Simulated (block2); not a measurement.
# DMRG/STO-6G run of [GeH3]− (SMILES [GeH3-])

What is the vertical singlet–triplet gap of [GeH3]− at DMRG/STO-6G? The job is set up through a Python script.

The results are computed with block2 0.5.4.

4 further runs of the same task are left out: 4 set aside as unsound or not needed.

**1. The molecule**

[GeH3]−: 4 atoms, total charge -1, spin state singlet. As SMILES, `[GeH3-]`. The shape comes from GFN2-xTB, which is rough for such elements, and wasn't checked as a minimum.

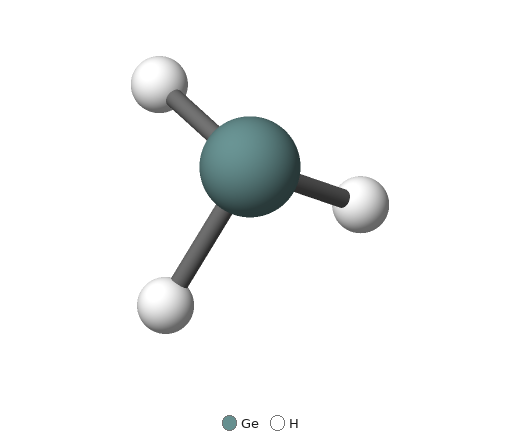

Viewed from a chosen angle; germanium teal, hydrogen white.

**2. The energy at DMRG/STO-6G**

dmrg.py

```python
import numpy as np
from pyscf import cc, dft, gto, mcscf, mp, scf
from pyblock2._pyscf.ao2mo import integrals as itg
from pyblock2.driver.core import DMRGDriver, SymmetryTypes

mol = gto.M(atom="""
Ge     0.468920    -0.274960    -0.542070
H      0.935040     0.154290     1.089240
H     -0.940860    -1.090590     0.102250
H     -0.463100     1.211260    -0.649430
""", basis="sto-6g", charge=-1, spin=0, verbose=4, max_memory=2000)
print("nao = %d" % (mol.nao))
mf = scf.RHF(mol)
mf.conv_tol = 1e-10
mf.max_cycle = 200
mf.kernel()
if not mf.converged:
    mf = mf.newton().run(mf.mo_coeff, mf.mo_occ)
print(f"E(HF) = {mf.e_tot:.10f}")
# single-reference ladder for comparison
ref = mf
pt = mp.MP2(ref, frozen=9).run()
mycc = cc.CCSD(ref, frozen=9)
mycc.max_cycle = 150
mycc.kernel()
print("MP2 total energy = %.10f" % (pt.e_tot))
if mycc.converged:
    print(f"E(CCSD) = {mycc.e_tot:.10f}")
    print(f"CCSD(T) total energy = {mycc.e_tot + mycc.ccsd_t():.10f}")
    print("T1 diagnostic = %.4f" % (mycc.get_t1_diagnostic()))
# a few density functionals on the same geometry and basis
ks = dft.RKS(mol, xc="tpss").set(conv_tol=1e-9, verbose=3).run()
if ks.converged:
    print(f"E(TPSS) = {ks.e_tot:.8f}")
ks = dft.RKS(mol, xc="b3lyp").set(conv_tol=1e-9, verbose=3).run()
if ks.converged:
    print(f"E(B3LYP) = {ks.e_tot:.8f}")
ks = dft.RKS(mol, xc="camb3lyp").set(conv_tol=1e-9, verbose=3).run()
if ks.converged:
    print(f"E(CAM-B3LYP) = {ks.e_tot:.8f}")
ks = dft.RKS(mol, xc="m062x").set(conv_tol=1e-9, verbose=3).run()
if ks.converged:
    print("E(M06-2X) = %.8f" % (ks.e_tot))
# natural orbitals of MP2 give a compact matrix product state
occ_no, mo = mcscf.addons.make_natural_orbitals(mp.MP2(mf, frozen=9).run())
mf.mo_coeff = mo
ncas, n_elec, spin, ecore, h1e, g2e, orb_sym = itg.get_rhf_integrals(mf, ncore=9, ncas=12, pg_symm=False, g2e_symm=1)
driver = DMRGDriver(scratch="./tmp", symm_type=SymmetryTypes.SU2, stack_mem=1500 << 20, n_threads=1)
# order the orbitals along the chain
idx = driver.orbital_reordering(h1e, g2e, method="gaopt")
print("orbital order:", idx.tolist())
h1e = h1e[np.ix_(idx, idx)]
g2e = g2e[np.ix_(idx, idx, idx, idx)]
orb_sym = np.array(orb_sym)[idx]
driver.initialize_system(n_sites=ncas, n_elec=n_elec, spin=spin, orb_sym=orb_sym)
mpo = driver.get_qc_mpo(h1e=h1e, g2e=g2e, ecore=ecore, iprint=0)
occs = np.array([1.9] * 9 + [0.1] * 3)[idx]
ket = driver.get_random_mps(tag="GS", bond_dim=25, nroots=1, occs=occs)
bond_dims = [25] * 2 + [50] * 2 + [75] * 4 + [100] * 3
noises = [0.001] * 2 + [0.0001] * 2 + [0.0001] * 4 + [1e-05] * 3 + [0]
thrds = [1e-08] * 11
e = driver.dmrg(mpo, ket, n_sweeps=17, tol=1e-06, bond_dims=bond_dims, noises=noises, thrds=thrds, iprint=1)
ms, dws, es = driver.get_dmrg_results()
print("DW = %.3e" % (dws[-1]))
print(f"total energy = {e:.10f}")
dm1 = driver.get_1pdm(ket)
print("occupation numbers =", np.round(np.linalg.eigvalsh(dm1)[::-1], 5).tolist())
c_act = mf.mo_coeff[:, 9:21][:, idx]
dm_ao = c_act @ dm1 @ c_act.T + 2 * mf.mo_coeff[:, :9] @ mf.mo_coeff[:, :9].T
print("dipole / D =", np.round(scf.hf.dip_moment(mol, dm_ao, verbose=0), 4).tolist())
print(f"largest bipartite entropy = {max(driver.get_bipartite_entanglement(ket)):.4f}")
csf, coef = driver.get_csf_coefficients(ket, cutoff=0.08, iprint=1)
print("c0^2 = %.4f" % (np.max(np.abs(coef)) ** 2))
# exact diagonalisation in the same space
ci = mcscf.CASCI(mf, 12, (9, 9))
ci.fix_spin_(ss=0)
ci.fcisolver.conv_tol = 1e-10
ci.fcisolver.max_cycle = 200
ci.kernel()
print(f"exact diagonalisation = {ci.e_tot:.10f}")
```

Launch:

```
$ python dmrg.py
```

The log of the run:

```text
[INPUT] verbose = 4
[INPUT] num. atoms = 4
[INPUT] num. electrons = 36
[INPUT] charge = -1
[INPUT] spin (= nelec alpha-beta = 2S) = 0
[INPUT] symmetry False subgroup None
[INPUT] Mole.unit = angstrom
[INPUT] Symbol           X                Y                Z      unit          X                Y                Z       unit  Magmom
[INPUT]  1 Ge     0.468920000000  -0.274960000000  -0.542070000000 AA    0.886130374331  -0.519599095210  -1.024363840343 Bohr   0.0
[INPUT]  2 H      0.935040000000   0.154290000000   1.089240000000 AA    1.766969515513   0.291565843759   2.058365283921 Bohr   0.0
[INPUT]  3 H     -0.940860000000  -1.090590000000   0.102250000000 AA   -1.777967721558  -2.060916414189   0.193224496237 Bohr   0.0
[INPUT]  4 H     -0.463100000000   1.211260000000  -0.649430000000 AA   -0.875132168286   2.288949665641  -1.227244837076 Bohr   0.0

nuclear repulsion = 29.6227145027656
number of shells = 11
number of NR pGTOs = 126
number of NR cGTOs = 21
basis = sto-6g
ecp = {}
CPU time:         0.43
nao = 21

******** <class 'pyscf.scf.hf.RHF'> ********
method = RHF
initial guess = minao
damping factor = 0
level_shift factor = 0
DIIS = <class 'pyscf.scf.diis.CDIIS'>
diis_start_cycle = 1
diis_space = 8
diis_damp = 0
SCF conv_tol = 1e-10
SCF conv_tol_grad = None
SCF max_cycles = 200
direct_scf = True
direct_scf_tol = 1e-13
chkfile to save SCF result = tmpgers2su1
max_memory 2000 MB (current use 108 MB)
Set gradient conv threshold to 1e-05
Initial guess from minao.
[... 19 lines left out ...]
converged SCF energy = -2065.76985997143
[... 23 lines left out ...]
Init t2, MP2 energy = -2065.81496086398  E_corr(MP2) -0.0451008925471925
[... 10 lines left out ...]
CCSD converged
[... 1 line left out ...]
MP2 total energy = -2065.8149608641
[... 2 lines left out ...]
CCSD(T) total energy = -2065.8392356669
[... 10 lines left out ...]
converged SCF energy = -2067.23376476587
[... 10 lines left out ...]
converged SCF energy = -2067.20982100178
[... 10 lines left out ...]
converged SCF energy = -2067.25645216283
[... 10 lines left out ...]
converged SCF energy = -2067.12535994188
[... 27 lines left out ...]
Sweep =    5 | Direction = backward | Bond dimension =   75 | Noise =  1.00e-04 | Dav threshold =  1.00e-08
Time elapsed =      2.418 | E =   -2065.8392884106 | DE = -4.02e-07 | DW = 2.08801e-07

Sweep =    6 | Direction =  forward | Bond dimension =   75 | Noise =  1.00e-04 | Dav threshold =  1.00e-08
Time elapsed =      3.101 | E =   -2065.8392884138 | DE = -3.20e-09 | DW = 3.09564e-07

Sweep =    7 | Direction = backward | Bond dimension =   75 | Noise =  1.00e-04 | Dav threshold =  1.00e-08
Time elapsed =      3.780 | E =   -2065.8392884134 | DE = 3.47e-10 | DW = 2.08953e-07

Sweep =    8 | Direction =  forward | Bond dimension =  100 | Noise =  1.00e-05 | Dav threshold =  1.00e-08
Time elapsed =      4.654 | E =   -2065.8392884541 | DE = -4.07e-08 | DW = 1.90113e-08

Sweep =    9 | Direction = backward | Bond dimension =  100 | Noise =  1.00e-05 | Dav threshold =  1.00e-08
Time elapsed =      5.633 | E =   -2065.8392884781 | DE = -2.40e-08 | DW = 1.05166e-08

Sweep =   10 | Direction =  forward | Bond dimension =  100 | Noise =  1.00e-05 | Dav threshold =  1.00e-08
Time elapsed =      6.596 | E =   -2065.8392884786 | DE = -5.07e-10 | DW = 1.82756e-08

Sweep =   11 | Direction = backward | Bond dimension =  100 | Noise =  0.00e+00 | Dav threshold =  1.00e-07
Time elapsed =      7.353 | E =   -2065.8392884475 | DE = 3.11e-08 | DW = 4.39865e-17

DW = 4.399e-17
total energy = -2065.8392884475
occupation numbers = [1.99994, 1.99992, 1.99992, 1.99963, 1.99962, 1.99023, 1.9597, 1.95601, 1.95564, 0.05039, 0.05006, 0.03893]
dipole / D = [-1.2835, 0.7495, 1.4963]
largest bipartite entropy = 0.2713
DTRIE T =      0.001
Number of CSF =          3 (cutoff =      0.08)
Sum of weights of included CSF =    0.945271948529609

CSF          0 022202022222  =    0.964294966741974
CSF          1 202202022222  =   -0.089624693198891
CSF          2 022200222222  =   -0.085875374902872
c0^2 = 0.9299

******** <class 'pyscf.mcscf.casci.CASCI'> ********
CAS (9e+9e, 12o), ncore = 9, nvir = 0
natorb = False
canonicalization = True
sorting_mo_energy = False
max_memory 2000 MB (current use 283 MB)
******** <class 'pyscf.fci.addons.SpinPenaltyFCISolver'> ********
max. cycles = 200
conv_tol = 1e-10
davidson only = True
linear dependence = 1e-12
level shift = 0.001
max iter space = 12
max_memory 2000 MB
nroots = 1
pspace_size = 400
spin = None
Density matrix diagonal elements [1.9999396  1.99992457 1.99992451 1.99953122 1.99952357 1.98961431
 1.95964497 1.95549534 1.9551191  0.05101692 0.05067549 0.03959041]
CASCI converged
CASCI E = -2065.83928848286  E(CI) = -106.029938730969  S^2 = 0.0000000
exact diagonalisation = -2065.8392884829
```

Run time: 21 s. Hardware: 1 thread of Arm Neoverse V2, shared host; peak memory 0.29 GiB.

**3. The triplet: a single-point energy at DMRG/STO-6G**

dmrg.py

```python
import numpy as np
from pyscf import cc, dft, gto, mcscf, mp, scf
from pyblock2._pyscf.ao2mo import integrals as itg
from pyblock2.driver.core import DMRGDriver, SymmetryTypes

mol = gto.M(atom="""
Ge     0.88613037    -0.51959910    -1.02436384
H      1.76696952     0.29156584     2.05836528
H     -1.77796772    -2.06091641     0.19322450
H     -0.87513217     2.28894967    -1.22724484
""", basis="sto-6g", unit="bohr", charge=-1, spin=2, verbose=4, max_memory=2000)
print("nao: %d" % (mol.nao))
mf = scf.ROHF(mol)
mf.conv_tol = 1e-10
mf.max_cycle = 200
mf.kernel()
if not mf.converged:
    mf = mf.newton().run(mf.mo_coeff, mf.mo_occ)
print(f"reference energy: {mf.e_tot:.10f}")
# MP2, CCSD and CCSD(T) with the same frozen core
ref = scf.UHF(mol).run(mf.make_rdm1(), conv_tol=1e-10)
pt = mp.MP2(ref, frozen=9).run()
mycc = cc.CCSD(ref, frozen=9)
mycc.max_cycle = 150
mycc.kernel()
print(f"MP2 total energy: {pt.e_tot:.10f}")
if mycc.converged:
    print("E(CCSD): %.10f" % (mycc.e_tot))
    print(f"E(CCSD(T)): {mycc.e_tot + mycc.ccsd_t():.10f}")
# a few density functionals on the same geometry and basis
ks = dft.UKS(mol, xc="tpss").set(conv_tol=1e-9, verbose=3).run(mf.make_rdm1())
if ks.converged:
    print(f"E(TPSS): {ks.e_tot:.8f}")
ks = dft.UKS(mol, xc="b3lyp").set(conv_tol=1e-9, verbose=3).run(mf.make_rdm1())
if ks.converged:
    print("E(B3LYP): %.8f" % (ks.e_tot))
ks = dft.UKS(mol, xc="camb3lyp").set(conv_tol=1e-9, verbose=3).run(mf.make_rdm1())
if ks.converged:
    print("E(CAM-B3LYP): %.8f" % (ks.e_tot))
ks = dft.UKS(mol, xc="m062x").set(conv_tol=1e-9, verbose=3).run(mf.make_rdm1())
if ks.converged:
    print("E(M06-2X): %.8f" % (ks.e_tot))
# CCSD natural orbitals
occ_no, mo = mcscf.addons.make_natural_orbitals(cc.CCSD(mf.to_uhf(), frozen=9).run())
mf.mo_coeff = mo
ncas, n_elec, spin, ecore, h1e, g2e, orb_sym = itg.get_rhf_integrals(mf, ncore=9, ncas=12, pg_symm=False, g2e_symm=8)
driver = DMRGDriver(scratch="./tmp", symm_type=SymmetryTypes.SU2, stack_mem=1500 << 20, n_threads=1)
driver.initialize_system(n_sites=ncas, n_elec=n_elec, spin=spin, orb_sym=orb_sym)
mpo = driver.get_qc_mpo(h1e=h1e, g2e=g2e, ecore=ecore, iprint=0)
occs = np.array([1.9] * 8 + [1.0] * 2 + [0.1] * 2)
ket = driver.get_random_mps(tag="GS", bond_dim=75, nroots=1, occs=occs)
bond_dims = [75] * 4 + [100] * 4
noises = [0.0001] * 4 + [1e-05] * 4 + [0]
thrds = [1e-08] * 8
e = driver.dmrg(mpo, ket, n_sweeps=14, tol=1e-07, bond_dims=bond_dims, noises=noises, thrds=thrds, iprint=1)
ms, dws, es = driver.get_dmrg_results()
print("DW: %.3e" % (dws[-1]))
print("total energy: %.10f" % (e))
csf, coef = driver.get_csf_coefficients(ket, cutoff=0.08, iprint=1)
print(f"c0^2: {np.max(np.abs(coef)) ** 2:.4f}")
# FCI check
ci = mcscf.CASCI(mf, 12, (10, 8))
ci.fix_spin_(ss=2)
ci.fcisolver.conv_tol = 1e-10
ci.fcisolver.max_cycle = 200
ci.kernel()
print(f"exact diagonalisation: {ci.e_tot:.10f}")
```

Launch:

```
$ python dmrg.py
```

The log of the run:

```text
[INPUT] verbose = 4
[INPUT] num. atoms = 4
[INPUT] num. electrons = 36
[INPUT] charge = -1
[INPUT] spin (= nelec alpha-beta = 2S) = 2
[INPUT] symmetry False subgroup None
[INPUT] Mole.unit = bohr
[INPUT] Symbol           X                Y                Z      unit          X                Y                Z       unit  Magmom
[INPUT]  1 Ge     0.468919997708  -0.274960002535  -0.542069999819 AA    0.886130370000  -0.519599100000  -1.024363840000 Bohr   0.0
[INPUT]  2 H      0.935040002374   0.154289998011   1.089239997925 AA    1.766969520000   0.291565840000   2.058365280000 Bohr   0.0
[INPUT]  3 H     -0.940859999175  -1.090589997783   0.102250001991 AA   -1.777967720000  -2.060916410000   0.193224500000 Bohr   0.0
[INPUT]  4 H     -0.463100000907   1.211260002307  -0.649430001547 AA   -0.875132170000   2.288949670000  -1.227244840000 Bohr   0.0

nuclear repulsion = 29.622714510038
number of shells = 11
number of NR pGTOs = 126
number of NR cGTOs = 21
basis = sto-6g
ecp = {}
CPU time:         0.43
nao: 21

******** <class 'pyscf.scf.rohf.ROHF'> ********
method = ROHF
initial guess = minao
damping factor = 0
level_shift factor = 0
DIIS = <class 'pyscf.scf.diis.CDIIS'>
diis_start_cycle = 1
diis_space = 8
diis_damp = 0
SCF conv_tol = 1e-10
SCF conv_tol_grad = None
SCF max_cycles = 200
direct_scf = True
direct_scf_tol = 1e-13
chkfile to save SCF result = tmppsu4kbzp
max_memory 2000 MB (current use 109 MB)
num. doubly occ = 17  num. singly occ = 2
Set gradient conv threshold to 1e-05
init E= -2063.14254506521

WARN: HOMO 0.0321134801743081 >= LUMO 0.0328943863532412

[... 202 lines left out ...]
WARN: HOMO 0.502478803226101 >= LUMO 0.474771718475872
[... 21 lines left out ...]
WARN: HOMO 0.424050695323175 >= LUMO 0.207954045130403
[... 21 lines left out ...]
WARN: HOMO 0.428371663457199 >= LUMO 0.221969094047234
[... 21 lines left out ...]
WARN: HOMO 0.422816395269814 >= LUMO 0.202009015603494
[... 21 lines left out ...]
WARN: HOMO 0.423713943268181 >= LUMO 0.204678330586001
[... 11 lines left out ...]
SCF not converged.
[... 17 lines left out ...]
WARN: HOMO 0.412825690978509 >= LUMO 0.222572781414986
[... 21 lines left out ...]
WARN: HOMO 0.406679906429277 >= LUMO 0.24157028105674
[... 21 lines left out ...]
WARN: HOMO 0.406644497687765 >= LUMO 0.241538120733447
[... 31 lines left out ...]
WARN: HOMO 0.358976093191179 >= LUMO 0.299356761268314
[... 21 lines left out ...]
WARN: HOMO 0.360701870349135 >= LUMO 0.309407015990385
[... 21 lines left out ...]
WARN: HOMO 0.360586228215187 >= LUMO 0.304063371553323
[... 21 lines left out ...]
WARN: HOMO 0.360449150671117 >= LUMO 0.304115021769787
[... 21 lines left out ...]
SCF not converged.
[... 29 lines left out ...]
WARN: HOMO 0.390935790274821 >= LUMO 0.314336924381753
[... 21 lines left out ...]
WARN: HOMO 0.386874008808435 >= LUMO 0.311400793518659
[... 21 lines left out ...]
WARN: HOMO 0.383817580161689 >= LUMO 0.313390886017915
[... 21 lines left out ...]
WARN: HOMO 0.383671014749039 >= LUMO 0.309060779725561
[... 15 lines left out ...]
SCF not converged.
[... 56 lines left out ...]
UCCSD converged
[... 49 lines left out ...]
Sweep =    2 | Direction =  forward | Bond dimension =   75 | Noise =  1.00e-04 | Dav threshold =  1.00e-08
Time elapsed =      1.976 | E =   -2065.5845593157 | DE = -2.47e-04 | DW = 2.39691e-06

Sweep =    3 | Direction = backward | Bond dimension =   75 | Noise =  1.00e-04 | Dav threshold =  1.00e-08
Time elapsed =      2.853 | E =   -2065.5849580130 | DE = -3.99e-04 | DW = 3.83494e-06

Sweep =    4 | Direction =  forward | Bond dimension =  100 | Noise =  1.00e-05 | Dav threshold =  1.00e-08
Time elapsed =      3.898 | E =   -2065.5849661552 | DE = -8.14e-06 | DW = 1.33370e-07

Sweep =    5 | Direction = backward | Bond dimension =  100 | Noise =  1.00e-05 | Dav threshold =  1.00e-08
Time elapsed =      5.106 | E =   -2065.5849679140 | DE = -1.76e-06 | DW = 7.21054e-07

Sweep =    6 | Direction =  forward | Bond dimension =  100 | Noise =  1.00e-05 | Dav threshold =  1.00e-08
Time elapsed =      6.322 | E =   -2065.5849688244 | DE = -9.10e-07 | DW = 4.23317e-07

Sweep =    7 | Direction = backward | Bond dimension =  100 | Noise =  1.00e-05 | Dav threshold =  1.00e-08
Time elapsed =      7.478 | E =   -2065.5849688648 | DE = -4.04e-08 | DW = 7.58370e-07

Sweep =    8 | Direction =  forward | Bond dimension =  100 | Noise =  0.00e+00 | Dav threshold =  1.00e-08
Time elapsed =      8.604 | E =   -2065.5849689165 | DE = -5.17e-08 | DW = 3.65881e-07

DW: 3.659e-07
total energy: -2065.5849689165
mps center changed (temporarily)
DTRIE T =      0.001
Number of CSF =          6 (cutoff =      0.08)
Sum of weights of included CSF =    0.947060556215675

CSF          0 22222222--00  =    0.932526219396394
CSF          1 2222222-20-0  =    0.196619329882621
CSF          2 22222202--02  =   -0.108711611653443
CSF          3 22222222-0-0  =   -0.101792361387442
CSF          4 22222222-00-  =   -0.091426338023857
CSF          5 222222-2200-  =    0.090871177173406
c0^2: 0.8696

******** <class 'pyscf.mcscf.casci.CASCI'> ********
CAS (10e+8e, 12o), ncore = 9, nvir = 0
natorb = False
canonicalization = True
sorting_mo_energy = False
max_memory 2000 MB (current use 274 MB)
******** <class 'pyscf.fci.addons.SpinPenaltyFCISolver'> ********
max. cycles = 200
conv_tol = 1e-10
davidson only = True
linear dependence = 1e-12
level shift = 0.001
max iter space = 12
max_memory 2000 MB
nroots = 1
pspace_size = 400
spin = None
Density matrix diagonal elements [1.99994363 1.99992963 1.99992097 1.99960939 1.99886783 1.98268239
 1.94502804 1.9217073  1.04880381 0.93960995 0.10139917 0.06249789]
CASCI converged
CASCI E = -2065.58496962297  E(CI) = -105.785559045602  S^2 = 2.0000000
exact diagonalisation: -2065.5849696230
```

Run time: 60 s. Hardware: 1 thread of Arm Neoverse V2, shared host; peak memory 0.29 GiB.

**4. Outcome**

Level: DMRG/STO-6G, 9 core orbitals frozen.

```
                                          quantity           value
                  run 1, DMRG/STO-6G: total energy  -2065.83929 Eh
run 1, DMRG/STO-6G: T1 diagnostic of the CCSD step           0.008
                             triplet: total energy  -2065.58497 Eh
  vertical energy of the triplet above the singlet        6.920 eV
```

**Reading.** At this shape the triplet lies 6.92 eV (160 kcal/mol) above the singlet. For an anion a state so high probably lies above electron detachment. In a minimal basis such a difference can be off by several eV, whatever the method.
